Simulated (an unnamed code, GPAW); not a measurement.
# An Ir chain with an Al atom on top of one atom: relaxation, then transmission at several levels, part 2 of 4

How well does an Ir chain with an Al atom on top of one atom conduct once its atoms have relaxed, and how much do cheaper levels lose?

GPAW 26.7.0 and the unnamed code; unnamed-code plane waves; relaxation of the junction with the lead ends held (the session's first sound run).

So far. Step 2 (Relaxing the atoms): The relaxation lowered the energy of the cell by 1.61 eV.

### 3. Plane waves, PBE

A plane-wave run comes first: its basis does not favour the atoms, so it serves as the reference for the orbital bases.

This step: unnamed-code plane waves; Landauer transmission by layers, zero bias (unnamed code).

Contents of input.yaml:

```yaml
crystal:
  lattice:
    - [9.0, 0.0, 0.0]
    - [0.0, 9.0, 0.0]
    - [0.0, 0.0, 39.1]
  atoms:
    - { symbol: Ir, position: [0.5, 0.5, 0.0294117647] }
    - { symbol: Ir, position: [0.5, 0.5, 0.0882352941] }
    - { symbol: Ir, position: [0.5, 0.5, 0.1470588235] }
    - { symbol: Ir, position: [0.5, 0.5, 0.2058823529] }
    - { symbol: Ir, position: [0.5, 0.5, 0.2647058824] }
    - { symbol: Ir, position: [0.5, 0.5, 0.3235294118] }
    - { symbol: Ir, position: [0.445107828, 0.459724106, 0.383682593] }
    - { symbol: Ir, position: [0.5023341008, 0.5082764649, 0.4432126958] }
    - { symbol: Ir, position: [0.3885237979, 0.4846511002, 0.4999687426] }
    - { symbol: Al, position: [0.6452918362, 0.4426768372, 0.500050941] }
    - { symbol: Ir, position: [0.501647456, 0.5077415135, 0.5568082268] }
    - { symbol: Ir, position: [0.4451112731, 0.4590022648, 0.6163354776] }
    - { symbol: Ir, position: [0.5, 0.5, 0.6764705882] }
    - { symbol: Ir, position: [0.5, 0.5, 0.7352941176] }
    - { symbol: Ir, position: [0.5, 0.5, 0.7941176471] }
    - { symbol: Ir, position: [0.5, 0.5, 0.8529411765] }
    - { symbol: Ir, position: [0.5, 0.5, 0.9117647059] }
    - { symbol: Ir, position: [0.5, 0.5, 0.9705882353] }
kpoints:
  mp_grid: { grid: [1, 1, 2] }
hamiltonian:
  xc: pbe
scf:
  occupations: { method: fermi_dirac, width: 0.1 }
output:
  transmission:
    leads: [[0, 1]]
    e_range: [-2, 2]
    de: 0.025
    kmesh: [1, 1]
    reduced_basis: true
  write_potential: true
  write_density: true
  volumetric_format: npy
```

Launch:

```bash
$ dft run input.yaml --threads 4 --pin off --max-ram 8192MiB --backend cpu --events-out ev --progress --plain --runs-dir out
```

Numbers of over 12 decimals in the logs are rounded to 6 here.

The program printed:

```text
[...]
Crystal: 18 atoms, lattice volume = 3167.100 Å³
Basis set: ecut = 420 eV, 61855 PW (Γ)
Bands: 176, of which v1, the nominal top of the filled ones, is band 146 counted from 1 (145 counted from 0)
Symmetry: 1 space group operations
[...]
k-points: 2
[...]
SCF iter   1: F=—  HF=-203375.300964 eV  |F-HF|=—  |Δ(HF+E_count)|=         —  Δρ=1.19e-2  dr2=4.93e1  ethr=1.77e-3  ⟨swp⟩=7.0  Hψ=1325  notcnv=0  defer=1
[...]
SCF iter  11: F=-203374.976508 eV  HF=-203374.976508 eV  |F-HF|=4.44e-8  |Δ(HF+E_count)|=  7.86e-10  Δρ=9.40e-7  dr2=5.46e-8  ethr=3.42e-11  ⟨swp⟩=11.5  Hψ=924  notcnv=0
SCF 1 converged in 11 iterations: F = -203374.976508 eV  dr2 = 5.46e-8
[...]
transmission: 49 of 294 steps passed
transmission: 98 of 294 steps passed
[...]
transmission: 294 of 294 steps passed
WARN: The output density's exchange-correlation potential varies sharply where the density is thin. Do not read a vacuum level from v_tot or v_xc, or from such a field of the output density. On a cell that repeats whose density bears no net charge and no dipole along the vacuum's axis use v_es (v_loc + v_h of the components); under efield.dipole_correction with no amplitude use v_es + v_field, which holds any externa [...]
SCF converged after 11 iterations
Free energy (F): -203374.976508 eV
[...]
Internal energy: -203373.292326 eV  (E = F + TS)
E sigma→0 (E₀):  -203374.134417 eV
Entropy (-TS):   -1.684181 eV (-93.566 meV/atom)
Fermi energy:    -3.250696 eV
[...]
--- Band table (eV) ---
  k-point 0: bands = [... 142 lower, -3.3762, -3.3634, -3.3395, -3.2934, -3.2761, -3.2480, -3.2195, -3.2172, ... 26 higher]
  k-point 1: bands = [... 142 lower, -3.3533, -3.3105, -3.2847, -3.2359, -3.2358, -3.2252, -3.1649, -3.1295, ... 26 higher]
--- Transmission ---
  basis      : 717 plane waves across, 49 finite elements along
  points     : 1, standing for a mesh of 1 x 1
  filling    : by the input's occupations and mesh, since the crystals that have channels conduct as metals do. If one of these is a semiconductor, that mesh has misplaced its level
  energies   : 161 from -2.000000 to 2.000000 eV about the Fermi level, 0.025000 eV apart; the leads are filled to 0.000000 eV, and channels, transmission and decay are at 0.000000 eV
  crystal 0  : Ir1, at the sites [0, 1], period 2.3000 Å, over 27.60 Å; its Hamiltonian steps by up to 8.7 meV
    offset         : up to 0.0000 Å between an atom of the period and one for which it stands
    filled         : 7.2 meV over the level at which it is neutral
    channels       : 6.000000e0 a spin
    conductance    : 5.5354e14 S/m² at 300 K; may be off by some 0.0 % by where its bands' edges are placed, 0.8 % from the distance to neutral
  junction   : crystal 0 to crystal 0, 0.70 to 37.50 Å
    transmission   : 2.413898e0 a spin
    error estimate : 1.179707e-3 a spin from the reduction of the transverse basis, at the most 2.684516e-3 at -1.325000 eV
    conductance    : 2.2874e14 S/m² at 300 K (2.2826e14 on every other energy)
    error estimate : 0.2 % from the energy spacing and 0.0 % from band edges of the leads and from resonances (wavevectors taken as independent; lower de), 0.1 % from the reduction of the transverse basis, 1.8 % from the steps of its leads' Hamiltonians or their offsets (lay more layers), 0.7 % from the distance to neutral
    resistance     : 2.5652e-3 Ω µm² beyond half of each lead's own
```

Wall time 2 min (4 threads of Intel Xeon Platinum 8259CL at 2.50GHz (Skylake/Cascade Lake), shared host); peak memory 5 GiB; 5.6 min of CPU time.

Numbers from this step:

```yaml
lead_level: 0 eV from the Fermi level
transmission_at_the_fermi_level_one_spin: 2.414
open_channels_of_the_lead_at_the_fermi_level_one_spin: 6
step_of_the_potential_along_the_lead: 8.7 meV
offset_of_the_lead: 0 Å
filling_of_the_lead_less_its_bulk_value_in_size: 7.2 meV
conductance: 2.391 G₀
```

One spin. Table of transmission, zone mean by energy, zero at the Fermi level:

| energy (eV) | transmission, zone mean |
| --- | --- |
| -2.0000 | 2.10 |
| -1.7500 | 1.78 |
| -1.5000 | 2.21 |
| -1.2500 | 1.83 |
| -1.0000 | 2.49 |
| -0.7500 | 3.33 |
| -0.6500 | 3.46 |
| -0.5000 | 3.34 |
| -0.2500 | 3.22 |
| 0.0000 | 2.41 |
| 0.2500 | 1.85 |
| 0.5000 | 1.99 |
| 0.7500 | 1.31 |
| 1.0000 | 1.09 |
| 1.2500 | 1.06 |
| 1.5000 | 1.04 |
| 1.7500 | 1.01 |
| 2.0000 | 0.977 |

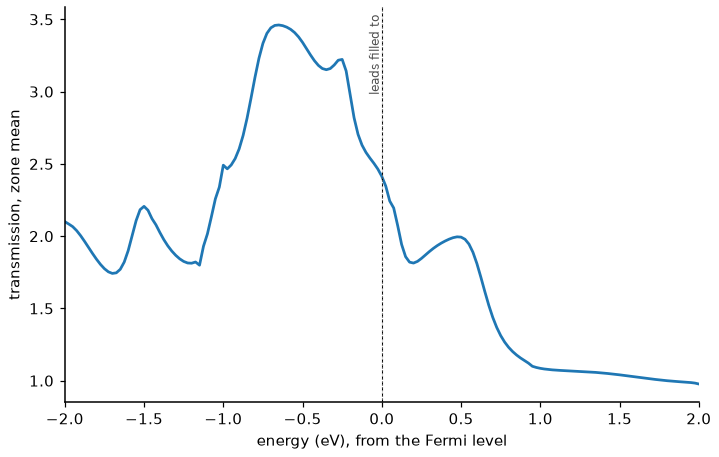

Transmission, zone mean against energy.

One spin. The open channels, zone mean by energy, zero at the Fermi level:

| energy (eV) | open channels, zone mean |
| --- | --- |
| -2.000 | 3 |
| -1.800 | 4 |
| -1.600 | 4 |
| -1.400 | 6 |
| -1.200 | 6 |
| -1.000 | 6 |
| -0.800 | 6 |
| -0.600 | 6 |
| -0.400 | 6 |
| -0.200 | 6 |
| 0.000 | 6 |
| 0.200 | 4 |
| 0.400 | 4 |
| 0.600 | 4 |
| 0.800 | 4 |
| 1.000 | 3 |
| 1.200 | 3 |
| 1.400 | 3 |
| 1.600 | 3 |
| 1.800 | 3 |
| 2.000 | 3 |

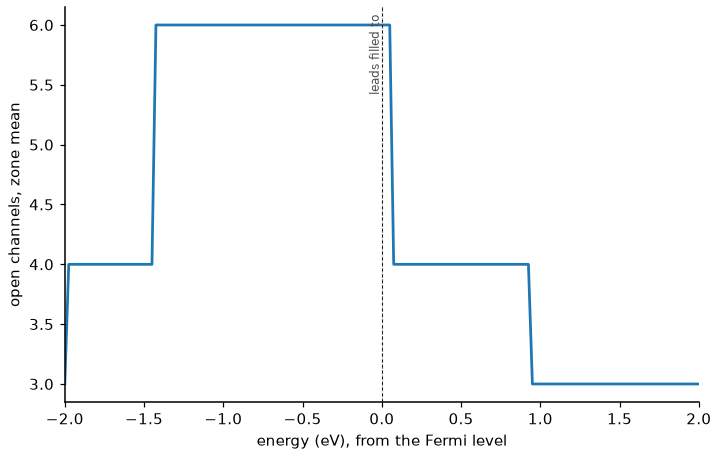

Open channels, zone mean, plotted against energy.

Crystal 0, spin -, k parallel (0, 0); distinct values, listed up to 1.5 1/Å. Table of Im kz of the slowest decaying states by energy, zero at the Fermi level:

| energy (eV) | decay 1 (Å⁻¹) | decay 2 (Å⁻¹) | decay 3 (Å⁻¹) | decay 4 (Å⁻¹) |
| --- | --- | --- | --- | --- |
| -2.0000 | 0.0517 | 0.550 | 0.550 | 1.33 |
| -1.7500 | 0.416 | 0.416 | 1.31 | 1.31 |
| -1.5000 | 0.186 | 0.187 | 1.28 | 1.28 |
| -1.2500 | 1.26 | 1.26 | 1.32 | 1.43 |
| -1.0000 | 1.23 | 1.23 | 1.29 | 1.41 |
| -0.7500 | 1.20 | 1.20 | 1.26 | 1.38 |
| -0.5000 | 1.18 | 1.18 | 1.24 | 1.36 |
| -0.2500 | 1.15 | 1.15 | 1.21 | 1.33 |
| 0.0000 | 1.12 | 1.12 | 1.18 | 1.31 |
| 0.2500 | 0.282 | 0.282 | 1.09 | 1.09 |
| 0.5000 | 0.413 | 0.413 | 1.06 | 1.13 |
| 0.7500 | 0.500 | 0.500 | 1.03 | 1.03 |
| 1.0000 | 0.0948 | 0.567 | 0.567 | 1.00 |
| 1.2500 | 0.214 | 0.620 | 0.620 | 0.969 |
| 1.5000 | 0.282 | 0.665 | 0.936 | 0.936 |
| 1.7500 | 0.331 | 0.702 | 0.903 | 0.903 |
| 2.0000 | 0.370 | 0.735 | 0.735 | 0.870 |

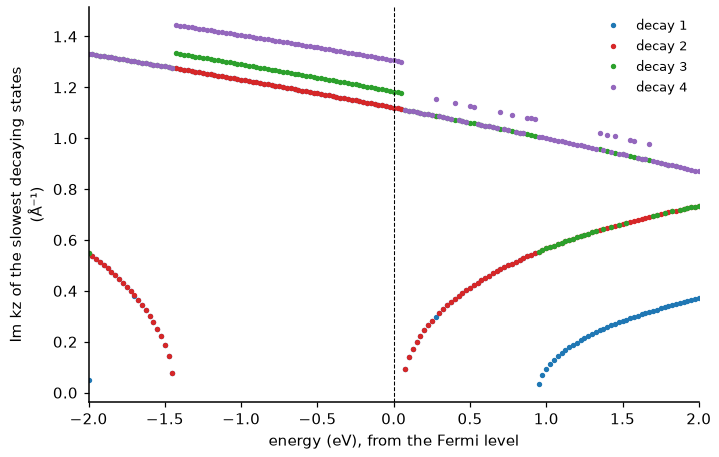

Im kz of the slowest decaying states, plotted against energy.

Crystal 0, spin -, k parallel (0, 0). Re kz of states that move upwards against energy, zero at the Fermi level:

| energy (eV) | channel 1 (Å⁻¹) | channel 2 (Å⁻¹) | channel 3 (Å⁻¹) | channel 4 (Å⁻¹) | channel 5 (Å⁻¹) | channel 6 (Å⁻¹) |
| --- | --- | --- | --- | --- | --- | --- |
| -2.000 | -0.681 | -0.680 | 0.707 | - | - | - |
| -1.500 | -0.601 | -0.600 | 0.413 | 0.750 | - | - |
| -1.000 | -0.525 | -0.525 | 0.528 | 0.528 | 0.590 | 0.796 |
| -0.500 | -0.452 | -0.452 | 0.720 | 0.828 | 0.828 | 0.855 |
| 0.000 | -0.380 | -0.380 | 0.806 | 0.951 | 1.21 | 1.21 |
| 0.500 | -0.308 | -0.307 | 0.859 | 1.09 | - | - |
| 1.000 | -0.233 | -0.233 | 0.902 | - | - | - |
| 1.500 | -0.153 | -0.153 | 0.941 | - | - | - |
| 2.000 | -0.0504 | -0.0494 | 0.979 | - | - | - |

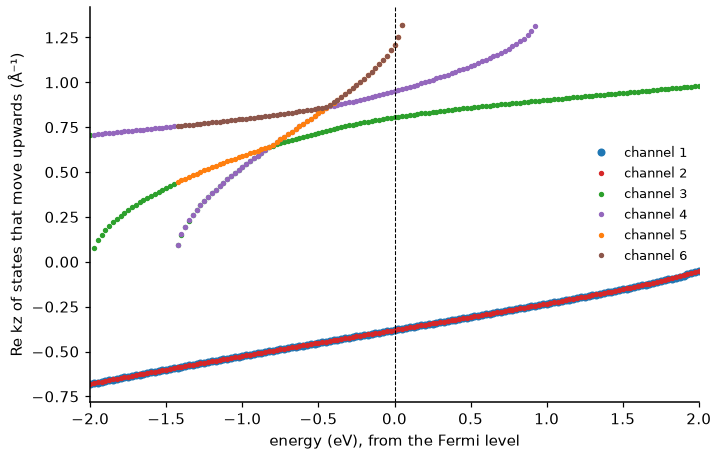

Re kz of states that move upwards against energy.

The electrostatic potential energy of an electron (with the applied field's), less the Fermi level, planar mean oscillates, so the rows of the table below give means over windows of 2.32 Å about each position, cut where the curve ends. Its first 14 maxima inside the range that stand out by 2 % of the span (Å: eV): 2.3: 5.27, 4.6: 5.27, 7.0: 5.26, 9.3: 5.25, 11.4: 5.24, 13.8: 5.18, 16.1: 5.04, 18.4: 4.43, 20.7: 4.43, 23.0: 5.04, 25.3: 5.17, 27.7: 5.24, 29.8: 5.25, 32.1: 5.26. Its first 14 minima: 1.2: 3.44, 3.5: 3.44, 5.8: 3.44, 8.1: 3.45, 10.3: 3.43, 12.6: 3.39, 15.1: 3.33, 17.4: 3.12, 19.6: 1.75, 21.7: 3.12, 24.0: 3.33, 26.5: 3.39, 28.8: 3.43, 31.0: 3.45.

The electrostatic potential energy of an electron (with the applied field's), less the Fermi level, planar mean by z; means over each step:

| z (Å) | electrostatic potential energy of an electron (with the applied field's), less the Fermi level, planar mean (eV) |
| --- | --- |
| 1.16 | 4.36 |
| 3.48 | 4.35 |
| 5.80 | 4.36 |
| 8.12 | 4.35 |
| 10.44 | 4.33 |
| 12.76 | 4.29 |
| 15.08 | 4.22 |
| 17.40 | 3.94 |
| 19.72 | 2.98 |
| 22.04 | 4.03 |
| 24.36 | 4.24 |
| 26.68 | 4.30 |
| 29.00 | 4.33 |
| 31.32 | 4.35 |
| 33.64 | 4.35 |
| 35.96 | 4.35 |
| 38.28 | 4.14 |

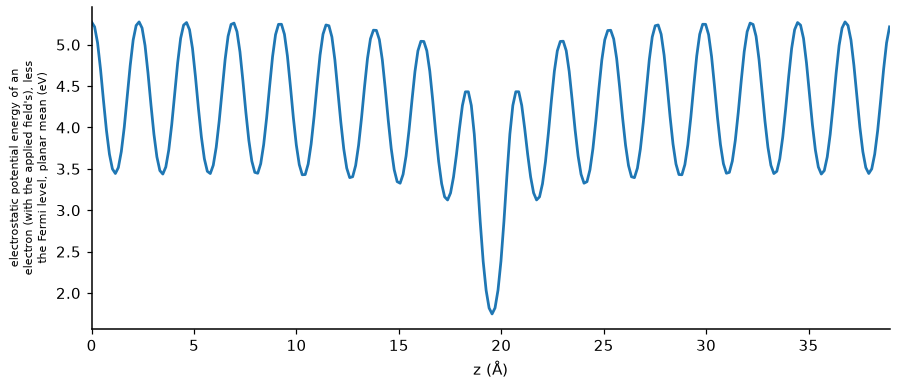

Electrostatic potential energy of an electron (with the applied field's), less the Fermi level, planar mean against z.

The valence density, planar mean oscillates, so the rows of the table below give means over windows of 2.32 Å about each position, cut where the curve ends. Its first 14 maxima inside the range that stand out by 2 % of the span (Å: e/Å³): 1.2: 0.180, 3.5: 0.179, 5.8: 0.179, 8.1: 0.178, 10.3: 0.178, 12.6: 0.178, 15.1: 0.178, 17.4: 0.180, 19.6: 0.194, 21.7: 0.180, 24.0: 0.178, 26.5: 0.178, 28.8: 0.178, 31.0: 0.178. Its first 14 minima: 2.3: 0.0278, 4.6: 0.0278, 7.0: 0.0279, 9.3: 0.0281, 11.4: 0.0282, 13.8: 0.0253, 16.2: 0.0261, 18.4: 0.0371, 20.7: 0.0370, 22.9: 0.0261, 25.3: 0.0253, 27.7: 0.0282, 29.8: 0.0281, 32.1: 0.0279.

The valence density, planar mean by z; means over each step:

| z (Å) | valence density, planar mean (e/Å³) |
| --- | --- |
| 1.16 | 0.0907 |
| 3.48 | 0.0907 |
| 5.80 | 0.0907 |
| 8.12 | 0.0907 |
| 10.44 | 0.0907 |
| 12.76 | 0.0903 |
| 15.08 | 0.0905 |
| 17.40 | 0.0936 |
| 19.72 | 0.104 |
| 22.04 | 0.0921 |
| 24.36 | 0.0903 |
| 26.68 | 0.0907 |
| 29.00 | 0.0907 |
| 31.32 | 0.0908 |
| 33.64 | 0.0908 |
| 35.96 | 0.0908 |
| 38.28 | 0.106 |

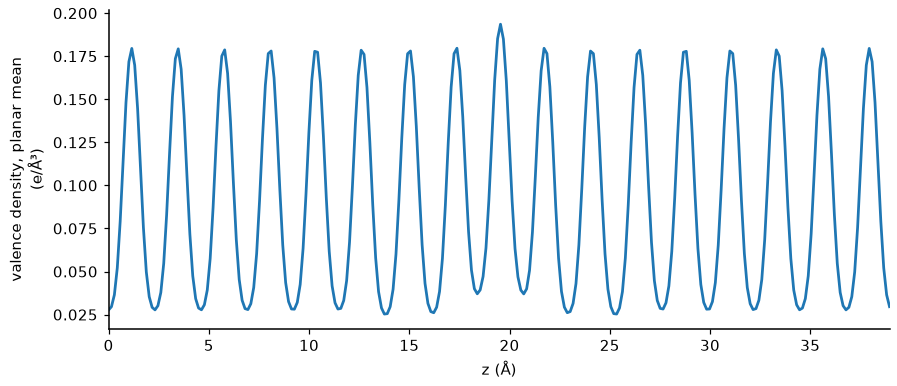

Valence density, planar mean, plotted against z.

T at the Fermi level is 2.41 of 6 open channels a spin, without spin-orbit coupling, which is large for these atoms.

(Part 2 of 4 ends here.)

[Logs are printed without paths, hosts, clocks, repeated set-up lines and the standing remarks that a program may print on its own settings, such as how far it seeks lower states.]

[Hosts, paths, dates, database ids (printed as entryN), source tags and the programs' standing remarks are cut or masked in the printed files.]
